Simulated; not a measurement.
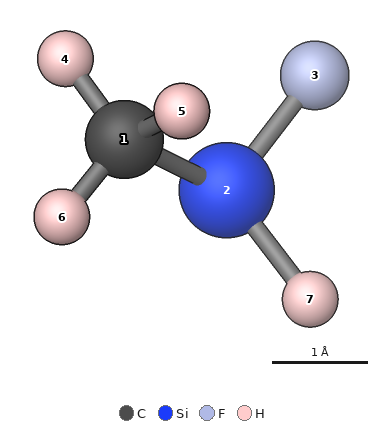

The input geometry (ball-and-stick view, seen at a tilt; atoms are numbered from 1 in the order of the input). Bond lengths as drawn: C–H 1.09 Å, C–Si 1.84 Å, F–Si 1.59 Å and H–Si 1.48 Å.

**Run report: CH$_{4}$FSi, geometry relaxation**

The run: geometry relaxation of CH$_{4}$FSi, multiplicity 2. Method and program: PBE0/def2-SVP, UKS.

Figures and captions count atoms from 1; the log counts them from 0 in places.

### Output
```
The last accepted step is kept in runs//last_step.txt (removed where the run ends without a failure and the disk answers)
Functional definition: PBE0
  name "PBE0"
  parameter a = 0.25
  parameter kappa = 0.804
  parameter beta = 0.06672455060314922
  exchange = (1 - a)*pbe_x(kappa = kappa, mu = beta*pi^2/3) + a*exact_x
  correlation = pbe_c(beta = beta)
689 factors; integrals over basis functions are off by at most 4.5e-4 eV
mean field evaluation 1: about -11679.4617 eV, gradient 3.3e1 eV
mean field evaluation 2: about -11677.4469 eV, gradient 3.9e1 eV
mean field evaluation 4: about -11684.1516 eV, gradient 1.7e0 eV
mean field evaluation 8: about -11684.1691 eV, gradient 3.8e-2 eV
mean field evaluation 16: about -11684.1691 eV, gradient 6.4e-5 eV
mean field -11684.16914785 eV, -429.3852963691 hartree, gradient 6.4e-5 eV, S^2 0.751216; 0 other end points of the search recorded, 0 dependent functions left out
the calculation of the forces begins
reference -11684.16917185 eV, -429.3852972511 hartree; 17, 16 occupied and 49, 50 virtual orbitals, 689 factors
relax step   1: F+E_penalty+E_count = -11684.16914785 eV  Δ(F+E_penalty+E_count) = +0.000e0 eV  max|allowed force component| = 1.613e0 eV/Å  Δτ_max = 0.0000 Å  (26 SCF iters, accepted)
these checks for a lower state are left out or cut short: starts, cluster_reference, orbital_swaps, neighbouring_geometries, increment
689 factors; integrals over basis functions are off by at most 4.5e-4 eV
mean field -11684.21798687 eV, -429.3870911699 hartree, gradient 7.8e-5 eV, S^2 0.751234; 0 other end points of the search recorded, 0 dependent functions left out
the calculation of the forces begins
reference -11684.21801079 eV, -429.3870920492 hartree; 17, 16 occupied and 49, 50 virtual orbitals, 689 factors
relax step   2: F+E_penalty+E_count = -11684.21798687 eV  Δ(F+E_penalty+E_count) = -4.884e-2 eV  max|allowed force component| = 8.644e-1 eV/Å  Δτ_max = 0.0522 Å  (26 SCF iters, accepted)
these checks for a lower state are left out or cut short: starts, cluster_reference, orbital_swaps, neighbouring_geometries, increment
689 factors; integrals over basis functions are off by at most 4.6e-4 eV
mean field -11684.23303481 eV, -429.3876441716 hartree, gradient 5.6e-5 eV, S^2 0.751243; 0 other end points of the search recorded, 0 dependent functions left out
the calculation of the forces begins
reference -11684.23305877 eV, -429.3876450523 hartree; 17, 16 occupied and 49, 50 virtual orbitals, 689 factors
relax step   3: F+E_penalty+E_count = -11684.23303481 eV  Δ(F+E_penalty+E_count) = -1.505e-2 eV  max|allowed force component| = 1.365e-1 eV/Å  Δτ_max = 0.0241 Å  (28 SCF iters, accepted)
these checks for a lower state are left out or cut short: starts, cluster_reference, orbital_swaps, neighbouring_geometries, increment
689 factors; integrals over basis functions are off by at most 4.6e-4 eV
mean field evaluation 32: about -11684.2335 eV, gradient 7.8e-6 eV
mean field -11684.23353488 eV, -429.3876625488 hartree, gradient 7.8e-6 eV, S^2 0.751244; 0 other end points of the search recorded, 0 dependent functions left out
the calculation of the forces begins
reference -11684.23355882 eV, -429.3876634287 hartree; 17, 16 occupied and 49, 50 virtual orbitals, 689 factors
relax step   4: F+E_penalty+E_count = -11684.23353488 eV  Δ(F+E_penalty+E_count) = -5.001e-4 eV  max|allowed force component| = 2.196e-2 eV/Å  Δτ_max = 0.0067 Å  (25 SCF iters, accepted)
these checks for a lower state are left out or cut short: starts, cluster_reference, orbital_swaps, neighbouring_geometries, increment
689 factors; integrals over basis functions are off by at most 4.6e-4 eV
mean field -11684.23357236 eV, -429.3876639262 hartree, gradient 4.6e-6 eV, S^2 0.751242; 0 other end points of the search recorded, 0 dependent functions left out
the calculation of the forces begins
reference -11684.23359631 eV, -429.3876648062 hartree; 17, 16 occupied and 49, 50 virtual orbitals, 689 factors
relax step   5: F+E_penalty+E_count = -11684.23357236 eV  Δ(F+E_penalty+E_count) = -3.748e-5 eV  max|allowed force component| = 2.279e-2 eV/Å  Δτ_max = 0.0083 Å  (25 SCF iters, accepted)
these checks for a lower state are left out or cut short: starts, cluster_reference, orbital_swaps, neighbouring_geometries, increment
689 factors; integrals over basis functions are off by at most 4.6e-4 eV
mean field -11684.23363599 eV, -429.3876662645 hartree, gradient 1.1e-5 eV, S^2 0.751243; 0 other end points of the search recorded, 0 dependent functions left out
the calculation of the forces begins
reference -11684.23365993 eV, -429.3876671444 hartree; 17, 16 occupied and 49, 50 virtual orbitals, 689 factors
relax step   6: F+E_penalty+E_count = -11684.23363599 eV  Δ(F+E_penalty+E_count) = -6.363e-5 eV  max|allowed force component| = 2.637e-3 eV/Å  Δτ_max = 0.0037 Å  (24 SCF iters, accepted)
```

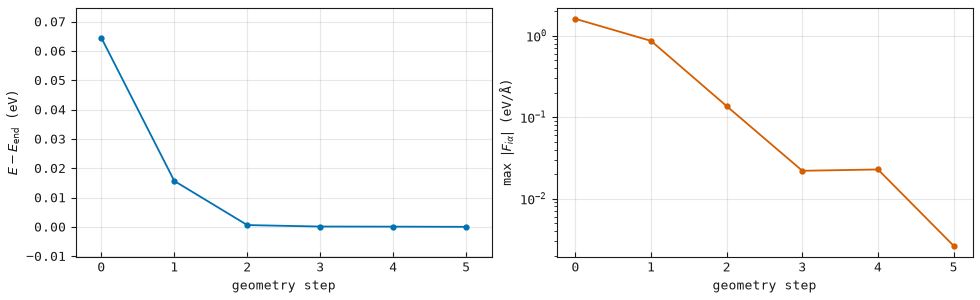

Progress of the relaxation, step by step (the first geometry is step 0 here and step 1 in the log).

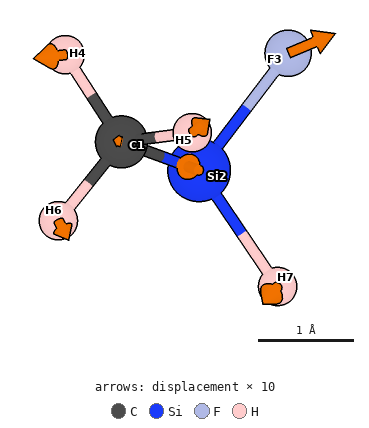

The starting structure with the displacements as orange arrows, magnified 10 times (ball-and-stick view, seen at a tilt). The two geometries are laid on each other by the best rigid fit. The atom that moves furthest after the best rigid fit is F3 (0.055 Å). Largest moves by element: F 0.055 Å, Si 0.050 Å, H 0.042 Å, C 0.010 Å. Distances before and after: Si2–F3 1.591 → 1.635 Å, C1–Si2 1.840 → 1.872 Å, Si2–H7 1.477 → 1.501 Å, C1–H4 1.092 → 1.100 Å. Among the angles that change: C1–Si2–H7 114.8° → 111.3°. The energy falls by 0.064 eV in 5 geometry steps. Largest force component: 1.6 eV/Å at the start, 0.0026 eV/Å at the end. (Atoms are counted from 1 in the order of the input.)

```
689 factors; integrals over basis functions are off by at most 4.6e-4 eV
mean field -11684.23363599 eV, -429.3876662645 hartree, gradient 1.1e-5 eV, S^2 0.751243; 1 other end points of the search recorded, 0 dependent functions left out
the calculation of the forces begins
reference -11684.23365993 eV, -429.3876671444 hartree; 17, 16 occupied and 49, 50 virtual orbitals, 689 factors
Total energy: -11684.23365993 eV, -429.3876671444 hartree
Atom 0 at    -0.390411     0.881865    -0.184066 Å, force     0.000007    -0.000803    -0.000224 eV/Å
Atom 1 at     0.335732    -0.811692     0.146282 Å, force     0.002637     0.000693     0.000392 eV/Å
Atom 2 at     1.960933    -0.670960     0.258353 Å, force    -0.001746     0.000040    -0.000359 eV/Å
Atom 3 at    -0.043274     1.290807    -1.144618 Å, force    -0.001343    -0.001338     0.001533 eV/Å
Atom 4 at    -0.095287     1.580059     0.617110 Å, force     0.001294     0.002174     0.000213 eV/Å
Atom 5 at    -1.489824     0.824183    -0.208300 Å, force     0.000371    -0.000545    -0.000567 eV/Å
Atom 6 at    -0.150370    -1.367364     1.453339 Å, force    -0.001219    -0.000221    -0.000988 eV/Å
Dipole moment:    -0.349031     0.149422    -0.059279 e Å
```

### Trajectory as extended XYZ (Å, eV, eV/Å), 6 frames, from step=1 to step=6
```
7
Properties=species:S:1:pos:R:3:forces:R:3 step=1 energy=-11684.16915
C    -0.3871    0.8817   -0.1747   -0.1004   0.2419   0.0538
Si    0.3293   -0.7752    0.1806   -1.2401  -0.7518  -0.5611
F     1.9163   -0.6783    0.2267    1.6127   0.1715   0.1075
H    -0.0134    1.2690   -1.1254    0.0856   0.1002  -0.2342
H    -0.1227    1.5910    0.6133    0.0782   0.2842   0.2379
H    -1.4768    0.8244   -0.2314   -0.2843  -0.0229  -0.0215
H    -0.1181   -1.3857    1.4490   -0.1516  -0.0231   0.4177
7
Properties=species:S:1:pos:R:3:forces:R:3 step=2 energy=-11684.21799
C    -0.3873    0.8752   -0.1727   -0.0782   0.1930  -0.1543
Si    0.3338   -0.8070    0.1394   -0.6869  -0.2274   0.0845
F     1.9351   -0.6726    0.2434    0.8644   0.0587   0.0065
H    -0.0233    1.2769   -1.1280   -0.0060   0.0748  -0.0673
H    -0.1120    1.5834    0.6238    0.0490   0.0035   0.0751
H    -1.4837    0.8195   -0.2206   -0.0820  -0.0103  -0.0071
H    -0.1351   -1.3485    1.4529   -0.0603  -0.0924   0.0626
7
Properties=species:S:1:pos:R:3:forces:R:3 step=3 energy=-11684.23303
C    -0.3907    0.8819   -0.1810   -0.0090   0.0599  -0.0315
Si    0.3347   -0.8111    0.1509   -0.1365  -0.0513   0.0250
F     1.9583   -0.6792    0.2427    0.1098   0.0177   0.0158
H    -0.0325    1.2931   -1.1379   -0.0036  -0.0225   0.0300
H    -0.1097    1.5847    0.6220    0.0018  -0.0212  -0.0052
H    -1.4902    0.8250   -0.2234    0.0170  -0.0133   0.0126
H    -0.1424   -1.3674    1.4648    0.0205   0.0307  -0.0467
7
Properties=species:S:1:pos:R:3:forces:R:3 step=4 energy=-11684.23353
C    -0.3909    0.8817   -0.1820   -0.0054   0.0207  -0.0220
Si    0.3338   -0.8127    0.1479   -0.0091   0.0036   0.0193
F     1.9599   -0.6759    0.2483    0.0040   0.0009   0.0001
H    -0.0357    1.2922   -1.1396   -0.0037  -0.0083   0.0132
H    -0.1045    1.5815    0.6214    0.0022  -0.0144  -0.0032
H    -1.4903    0.8242   -0.2182    0.0093  -0.0043   0.0062
H    -0.1449   -1.3641    1.4604    0.0026   0.0017  -0.0138
7
Properties=species:S:1:pos:R:3:forces:R:3 step=5 energy=-11684.23357
C    -0.3910    0.8823   -0.1846    0.0050  -0.0078   0.0228
Si    0.3352   -0.8110    0.1483   -0.0111  -0.0155  -0.0165
F     1.9607   -0.6721    0.2551    0.0030   0.0052   0.0057
H    -0.0413    1.2919   -1.1437    0.0046  -0.0006  -0.0041
H    -0.0972    1.5788    0.6187   -0.0033   0.0089  -0.0056
H    -1.4903    0.8250   -0.2119   -0.0007  -0.0019   0.0025
H    -0.1486   -1.3679    1.4562    0.0024   0.0116  -0.0047
7
Properties=species:S:1:pos:R:3:forces:R:3 step=6 energy=-11684.23364
C    -0.3904    0.8819   -0.1841    0.0000  -0.0008  -0.0002
Si    0.3357   -0.8117    0.1463    0.0026   0.0007   0.0004
F     1.9609   -0.6710    0.2584   -0.0017   0.0000  -0.0004
H    -0.0433    1.2908   -1.1446   -0.0013  -0.0013   0.0015
H    -0.0953    1.5801    0.6171    0.0013   0.0022   0.0002
H    -1.4898    0.8242   -0.2083    0.0004  -0.0005  -0.0006
H    -0.1504   -1.3674    1.4533   -0.0012  -0.0002  -0.0010
```

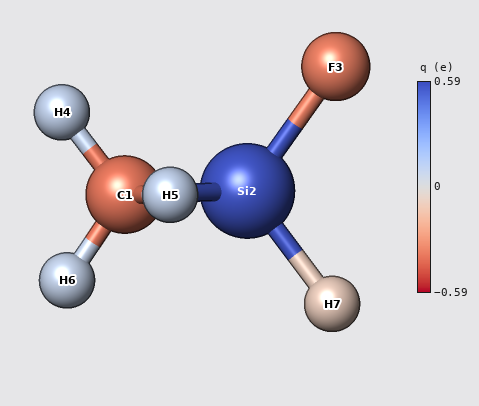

Mulliken charges, as the colour of each atom (ball-and-stick view, seen at a tilt; atoms are numbered from 1 in the order of the input). By element: C −0.38, Si +0.56, F −0.36 and H −0.09 to +0.10 e.

This output came from the following input.

### The input
```yaml
crystal:
  periodic: [false, false, false]
  atoms:
    - symbol: C
      position_ang: [-0.387100, 0.881700, -0.174700]
    - symbol: Si
      position_ang: [0.329300, -0.775200, 0.180600]
    - symbol: F
      position_ang: [1.916300, -0.678300, 0.226700]
    - symbol: H
      position_ang: [-0.013400, 1.269000, -1.125400]
    - symbol: H
      position_ang: [-0.122700, 1.591000, 0.613300]
    - symbol: H
      position_ang: [-1.476800, 0.824400, -0.231400]
    - symbol: H
      position_ang: [-0.118100, -1.385700, 1.449000]
basis:
  gaussian:
    orbitals: def2-SVP
total_charge: 0
magnetization:
  spin_polarized: true
  initial_magnetization: 1
hamiltonian:
  xc: {name: PBE0}
relax: {}
```

Run as:
```bash
dft run run.yaml --threads 1 --pin off --max-ram 3480MiB --events-out events.jsonl --progress --plain --runs-dir runs
```

### Summary

| quantity | value |
| --- | --- |
| outcome | converged |
| total energy | −429.387667 hartree |
| basis functions | 66 |
| largest force | 0.003 eV/Å |
| ⟨S²⟩ | 0.751 |
| SCF solution under orbital rotations | stable |
| dipole moment | 1.85 D |
| hardware | 1 thread of Arm Neoverse V1, 24 GiB of memory available, shared host |
| wall time | 21 s |
| peak memory | 0.15 GiB |
